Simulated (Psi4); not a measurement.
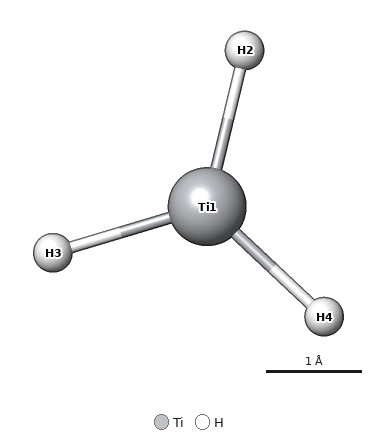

*The input geometry (ball-and-stick view, seen at a tilt; atoms are numbered from 1 in the order of the input). Sticks mark near contacts.*

Bond lengths as drawn: H–Ti 1.70 Å.

**Field calculation, with input and output: TiH₃ (part 1 of 2)**

TiH₃, multiplicity 2, SMILES [H][Ti]([H])[H], computed with MP2/CBS, UHF, in an applied electric field (Psi4 1.11).

The geometry comes from this level: GFN2-xTB.

**Output**
```
Psi4 1.11 release

  //>>>>>>>>>>>>>>>>>>>>>>>>>>>>>>>>>>>//
  //          CBS Computations         //
  //<<<<<<<<<<<<<<<<<<<<<<<<<<<<<<<<<<<//

    -----------------------------------------------------------------------
                               Psi4 1.11 release

    h
    h
    h

    -----------------------------------------------------------------------

    Memory:     1.5 GiB
    Threads:    1
                ecpint, einsums, f̶o̶r̶t̶e̶, gauxc, gcp, g̶d̶m̶a̶, geometric, g̶p̶u̶_̶d̶f̶c̶c̶,
                i̶n̶t̶e̶g̶r̶a̶t̶o̶r̶x̶x̶, i̶p̶i̶, libefp, m̶d̶i̶, m̶p̶2̶d̶, m̶r̶c̶c̶, ooo,
                o̶p̶e̶n̶f̶e̶r̶m̶i̶o̶n̶p̶s̶i̶4̶, pcmsolver, p̶s̶i̶4̶f̶o̶c̶k̶c̶i̶, p̶s̶i̶x̶a̶s̶,
                p̶y̶e̶i̶n̶s̶u̶m̶s̶, r̶e̶s̶p̶, s̶i̶m̶i̶n̶t̶, s̶n̶s̶m̶p̶2̶,
                v̶2̶r̶d̶m̶_̶c̶a̶s̶s̶c̶f̶

    SCF Algorithm Type (re)set to DF.

   => Loading Basis Set <=

    Name: CC-PVTZ
    Role: ORBITAL
    Keyword: BASIS

         ---------------------------------------------------------
                                   SCF
                              UHF Reference
                        1 Threads,   1525 MiB Core
         ---------------------------------------------------------

  ==> Geometry <==

    Molecular point group: c1
    Full point group: C1

    Geometry (in Bohr), charge = 0, multiplicity = 2:

       Center              X                  Y                   Z               Mass
    ------------   -----------------  -----------------  -----------------  -----------------
         TI          -0.000245664396     0.000132280829     0.000264561658    47.947941980000
         H            3.202329892201    -0.052874536990     0.024490850586     1.007825032230
         H           -1.555490265648     2.800328453532    -0.033183590763     1.007825032230
         H           -1.646612859418    -2.747586197371     0.008428178520     1.007825032230

  Running in c1 symmetry.

  Rotational constants: A =      3.88218  B =      3.87993  C =      1.94053 [cm^-1]
  Rotational constants: A = 116384.87032  B = 116317.48162  C =  58175.59606 [MHz]
  Nuclear repulsion =   21.145187444008020

  Charge       = 0
  Multiplicity = 2
  Electrons    = 25
  Nalpha       = 13
  Nbeta        = 12

  ==> Algorithm <==

  SCF Algorithm Type is DF.
  DIIS enabled.
  MOM disabled.
  Fractional occupation disabled.
  Guess Type is SAD.
  Energy threshold   = 1.00e-08
  Density threshold  = 1.00e-08
  Integral threshold = 1.00e-12

  ==> Primary Basis <==

  Basis Set: CC-PVTZ
    Blend: CC-PVTZ
    Number of shells: 38
    Number of basis functions: 110
    Number of Cartesian functions: 129
    Spherical Harmonics?: true
    Max angular momentum: 4

   => Loading Basis Set <=

    Name: (CC-PVTZ AUX)
    Role: JKFIT
    Keyword: DF_BASIS_SCF

  ==> Integral Setup <==

  DFHelper Memory: AOs need 0.036 GiB; user supplied 1.118 GiB.
  SCF_SUBTYPE=INCORE selected. In-core MEM_DF algorithm will be used.
  Using in-core AOs.

  ==> MemDFJK: Density-Fitted J/K Matrices <==

    J tasked:                   Yes
    K tasked:                   Yes
    wK tasked:                   No
    Memory [MiB]:              1144
    Algorithm:                 Core
    Schwarz Cutoff:           1E-12
    Mask sparsity (%):       0.0000
    Fitting Condition:        1E-10

   => Auxiliary Basis Set <=

  Basis Set: (CC-PVTZ AUX)
    Blend: CC-PVTZ-JKFIT + DEF2-UNIVERSAL-JKFIT
    Number of shells: 88
    Number of basis functions: 354
    Number of Cartesian functions: 482
    Spherical Harmonics?: true
    Max angular momentum: 6

  Perturbing V by 0.020000 mu(y).
  Minimum eigenvalue in the overlap matrix is 8.3581813068E-05.
  Reciprocal condition number of the overlap matrix is 1.6402513920E-05.
    Using symmetric orthogonalization.

  ==> Pre-Iterations <==

  SCF Guess: Superposition of Atomic Densities via on-the-fly atomic UHF (no occupation information).

   -------------------------
    Irrep   Nso     Nmo
   -------------------------
     A        110     110
   -------------------------
    Total     110     110
   -------------------------

  ==> Iterations <==

                           Total Energy        Delta E     RMS |[F,P]|

   @DF-UHF iter SAD:  -849.22390757842163   -8.49224e+02   0.00000e+00
   @DF-UHF iter   1:  -849.96854565501735   -7.44638e-01   3.19134e-03 ADIIS/DIIS
   @DF-UHF iter   2:  -850.02919373296959   -6.06481e-02   2.66409e-03 ADIIS/DIIS
   @DF-UHF iter   3:  -850.06220224377773   -3.30085e-02   5.71857e-04 ADIIS/DIIS
   @DF-UHF iter   4:  -850.07162696538535   -9.42472e-03   3.83800e-04 ADIIS/DIIS
   @DF-UHF iter   5:  -850.07880526130998   -7.17830e-03   3.04496e-04 ADIIS/DIIS
   @DF-UHF iter   6:  -850.08342016477081   -4.61490e-03   2.84198e-04 ADIIS/DIIS
   @DF-UHF iter   7:  -850.08934326852989   -5.92310e-03   2.53620e-04 ADIIS/DIIS
   @DF-UHF iter   8:  -850.10007394786510   -1.07307e-02   2.10721e-04 ADIIS/DIIS
   @DF-UHF iter   9:  -850.09874228916055    1.33166e-03   1.62638e-04 ADIIS/DIIS
   @DF-UHF iter  10:  -850.10298293531935   -4.24065e-03   2.65487e-04 ADIIS/DIIS
   @DF-UHF iter  11:  -850.10296884310242    1.40922e-05   2.67707e-04 ADIIS/DIIS
   @DF-UHF iter  12:  -850.10302342446505   -5.45814e-05   2.53093e-04 ADIIS/DIIS
   @DF-UHF iter  13:  -850.10356184476314   -5.38420e-04   8.31752e-05 DIIS
   @DF-UHF iter  14:  -850.10368812160084   -1.26277e-04   1.71490e-05 DIIS
   @DF-UHF iter  15:  -850.10370031792934   -1.21963e-05   6.25344e-06 DIIS
   @DF-UHF iter  16:  -850.10370221051346   -1.89258e-06   5.26687e-06 DIIS
   @DF-UHF iter  17:  -850.10370324584255   -1.03533e-06   4.70063e-06 DIIS
   @DF-UHF iter  18:  -850.10370383467716   -5.88835e-07   2.17012e-06 DIIS
   @DF-UHF iter  19:  -850.10370431167200   -4.76995e-07   1.74696e-06 DIIS
   @DF-UHF iter  20:  -850.10370457919350   -2.67522e-07   1.58051e-06 DIIS
   @DF-UHF iter  21:  -850.10370483425140   -2.55058e-07   1.51011e-06 DIIS
   @DF-UHF iter  22:  -850.10370515334375   -3.19092e-07   1.45176e-06 DIIS
   @DF-UHF iter  23:  -850.10370569919542   -5.45852e-07   1.35780e-06 DIIS
   @DF-UHF iter  24:  -850.10370654054009   -8.41345e-07   1.21040e-06 DIIS
   @DF-UHF iter  25:  -850.10370778988522   -1.24935e-06   9.47394e-07 DIIS
   @DF-UHF iter  26:  -850.10370847446222   -6.84577e-07   7.55908e-07 DIIS
   @DF-UHF iter  27:  -850.10370876937770   -2.94915e-07   6.07863e-07 DIIS
   @DF-UHF iter  28:  -850.10370891023751   -1.40860e-07   5.05518e-07 DIIS
   @DF-UHF iter  29:  -850.10370902954821   -1.19311e-07   3.49319e-07 DIIS
   @DF-UHF iter  30:  -850.10370905270497   -2.31568e-08   3.14083e-07 DIIS
   @DF-UHF iter  31:  -850.10370906336095   -1.06560e-08   3.01452e-07 DIIS
   @DF-UHF iter  32:  -850.10370907173149   -8.37053e-09   2.95295e-07 DIIS
   @DF-UHF iter  33:  -850.10370908022674   -8.49525e-09   2.90722e-07 DIIS
   @DF-UHF iter  34:  -850.10370910578717   -2.55604e-08   2.78784e-07 DIIS
   @DF-UHF iter  35:  -850.10370916760951   -6.18223e-08   2.53748e-07 DIIS
   @DF-UHF iter  36:  -850.10370922785091   -6.02414e-08   2.29046e-07 DIIS
   @DF-UHF iter  37:  -850.10370929913188   -7.12810e-08   1.84016e-07 DIIS
   @DF-UHF iter  38:  -850.10370935766321   -5.85313e-08   1.22188e-07 DIIS
   @DF-UHF iter  39:  -850.10370938026688   -2.26037e-08   6.82923e-08 DIIS
   @DF-UHF iter  40:  -850.10370938307540   -2.80852e-09   4.69968e-08 DIIS
   @DF-UHF iter  41:  -850.10370938389542   -8.20023e-10   3.31697e-08 DIIS
   @DF-UHF iter  42:  -850.10370938417987   -2.84444e-10   2.44215e-08 DIIS
   @DF-UHF iter  43:  -850.10370938426900   -8.91305e-11   2.15351e-08 DIIS
   @DF-UHF iter  44:  -850.10370938439758   -1.28580e-10   1.85314e-08 DIIS
   @DF-UHF iter  45:  -850.10370938456674   -1.69166e-10   1.52632e-08 DIIS
   @DF-UHF iter  46:  -850.10370938469862   -1.31877e-10   1.27473e-08 DIIS
   @DF-UHF iter  47:  -850.10370938483595   -1.37334e-10   9.34488e-09 DIIS
  Energy and wave function converged.

  ==> Post-Iterations <==

   @Spin Contamination Metric:   2.513024712E-02
   @S^2 Expected:                7.500000000E-01
   @S^2 Observed:                7.751302471E-01
   @S   Expected:                5.000000000E-01
   @S   Observed:                5.000000000E-01

    Orbital Energies [Eh]
    ---------------------

    Alpha Occupied:

       1A   -183.355688     2A    -21.539832     3A    -17.908531
       4A    -17.905211     5A    -17.904143     6A     -2.991285
       7A     -1.939416     8A     -1.910251     9A     -1.899810
      10A     -0.531904    11A     -0.439937    12A     -0.415473
      13A     -0.396612

    Alpha Virtual:

      14A     -0.022321    15A      0.009156    16A      0.027462
      17A      0.075508    18A      0.084140    19A      0.093507
      20A      0.109344    21A      0.120900    22A      0.139822
      23A      0.147653    24A      0.174534    25A      0.192207
      26A      0.201091    27A      0.204925    28A      0.259087
      29A      0.314189    30A      0.321260    31A      0.356245
      32A      0.480574    33A      0.511669    34A      0.536662
      35A      0.578570    36A      0.629686    37A      0.634274
      38A      0.645260    39A      0.649791    40A      0.686865
      41A      0.739597    42A      0.800794    43A      0.808891
      44A      0.812651    45A      0.851638    46A      0.857932
      47A      1.097277    48A      1.098635    49A      1.162569
      50A      1.182117    51A      1.231555    52A      1.232559
      53A      1.276846    54A      1.299627    55A      1.422588
      56A      1.446623    57A      1.504768    58A      1.506783
      59A      2.040366    60A      2.060477    61A      2.067943
      62A      2.101981    63A      2.382495    64A      2.383131
      65A      2.459559    66A      2.486927    67A      2.488917
      68A      3.011901    69A      3.017253    70A      3.021313
      71A      3.029107    72A      3.056278    73A      3.065025
      74A      3.065885    75A      3.139957    76A      3.185092
      77A      3.211084    78A      3.296925    79A      3.312430
      80A      3.530000    81A      3.548678    82A      3.551748
      83A      3.577778    84A      3.633325    85A      3.690503
      86A      3.779723    87A      3.787160    88A      3.795517
      89A      3.801442    90A      3.808765    91A      3.817069
      92A      3.901892    93A      3.948496    94A      4.026550
      95A      4.056464    96A      4.098451    97A      4.164577
      98A      4.184677    99A      4.358404   100A      4.374961
     101A      4.396846   102A      4.425042   103A      4.491092
     104A      4.499235   105A      4.546013   106A      4.722988
     107A      4.739119   108A      5.053820   109A      5.290033
     110A      5.313532

    Beta Occupied:

       1A   -183.355442     2A    -21.521250     3A    -17.894592
       4A    -17.890507     5A    -17.878412     6A     -2.922076
       7A     -1.848305     8A     -1.841089     9A     -1.805761
      10A     -0.478657    11A     -0.432431    12A     -0.407006

    Beta Virtual:

      13A     -0.022617    14A      0.018064    15A      0.035072
      16A      0.071803    17A      0.095638    18A      0.101660
      19A      0.105997    20A      0.118668    21A      0.153269
      22A      0.157644    23A      0.179422    24A      0.192823
      25A      0.199614    26A      0.210491    27A      0.211171
      28A      0.276881    29A      0.320298    30A      0.330187
      31A      0.368972    32A      0.482950    33A      0.513834
      34A      0.588442    35A      0.600671    36A      0.643020
      37A      0.647183    38A      0.652761    39A      0.657022
      40A      0.702370    41A      0.738182    42A      0.808198
      43A      0.818450    44A      0.828233    45A      0.854158
      46A      0.860569    47A      1.108242    48A      1.113063
      49A      1.165940    50A      1.179585    51A      1.242581
      52A      1.246796    53A      1.279579    54A      1.300633
      55A      1.425922    56A      1.449183    57A      1.508526
      58A      1.524536    59A      2.072183    60A      2.074501
      61A      2.079847    62A      2.120400    63A      2.391999
      64A      2.392916    65A      2.498663    66A      2.502351
      67A      2.553930    68A      3.013407    69A      3.021583
      70A      3.030171    71A      3.036305    72A      3.063968
      73A      3.078648    74A      3.088294    75A      3.161217
      76A      3.182133    77A      3.205606    78A      3.313333
      79A      3.327227    80A      3.543681    81A      3.553144
      82A      3.563231    83A      3.577489    84A      3.647508
      85A      3.778711    86A      3.792134    87A      3.816044
      88A      3.819965    89A      3.820942    90A      3.831711
      91A      3.835521    92A      3.917718    93A      3.952395
      94A      4.026812    95A      4.054905    96A      4.092970
      97A      4.163870    98A      4.182109    99A      4.358385
     100A      4.373036   101A      4.398694   102A      4.425209
     103A      4.489817   104A      4.503488   105A      4.544402
     106A      4.723677   107A      4.738116   108A      5.061503
     109A      5.295887   110A      5.317866

    Final Occupation by Irrep:
              A
    DOCC [    12 ]
    SOCC [     1 ]
    NA   [    13 ]
    NB   [    12 ]

  @DF-UHF Final Energy:  -850.10370938483595

   => Energetics <=

    Nuclear Repulsion Energy =             21.1451874440080196
    One-Electron Energy =               -1205.0841726472083337
    Two-Electron Energy =                 333.8352758183642663
    Total Energy =                       -850.1037093848359518

  UHF NO Occupations:
  HONO-2 :   11  A 1.9974728
  HONO-1 :   12  A 1.9920340
  HONO-0 :   13  A 1.0000000
  LUNO+0 :   14  A 0.0079660
  LUNO+1 :   15  A 0.0025272
  LUNO+2 :   16  A 0.0014957
  LUNO+3 :   17  A 0.0004964

Computation Completed

Properties will be evaluated at   0.000000,   0.000000,   0.000000 [a0]

Properties computed using the SCF density matrix

 Multipole Moments:

 ------------------------------------------------------------------------------------
     Multipole            Electronic (a.u.)      Nuclear  (a.u.)        Total (a.u.)
 ------------------------------------------------------------------------------------

 L = 1.  Multiply by 2.5417464519 to convert [e a0] to [Debye]
 Dipole X            :         -0.0308229           -0.0051778           -0.0360008
 Dipole Y            :         -0.8421175            0.0027779           -0.8393396
 Dipole Z            :         -0.0045074            0.0055558            0.0010484
 Magnitude           :                                                    0.8401120

 ------------------------------------------------------------------------------------

	total time  =         13 seconds =       0.22 minutes

  //>>>>>>>>>>>>>>>>>>>>>>>>>>>>>>>>>>>//
  //               DFMP2               //
  //<<<<<<<<<<<<<<<<<<<<<<<<<<<<<<<<<<<//

   => Loading Basis Set <=

    Name: (CC-PVTZ AUX)
    Role: RIFIT
    Keyword: DF_BASIS_MP2

	 --------------------------------------------------------
	                          DF-MP2
	      2nd-Order Density-Fitted Moller-Plesset Theory
	              UMP2 Wavefunction,   1 Threads

	 --------------------------------------------------------

	 --------------------------------------------------------
	                 NBF =   110, NAUX =   399
	 --------------------------------------------------------
	   CLASS    FOCC     OCC    AOCC    AVIR     VIR    FVIR
	   ALPHA       9      13       4      97      97       0
	    BETA       9      12       3      98      98       0
	 --------------------------------------------------------
```

Cost: the Psi4 run behind this (4 atoms in its input) took 26 s (wall time) on one thread of Intel Xeon Platinum 8375C (Ice Lake). The command was `psi4 -i job.inp -o job.out -n 1`. The host was shared with other jobs.
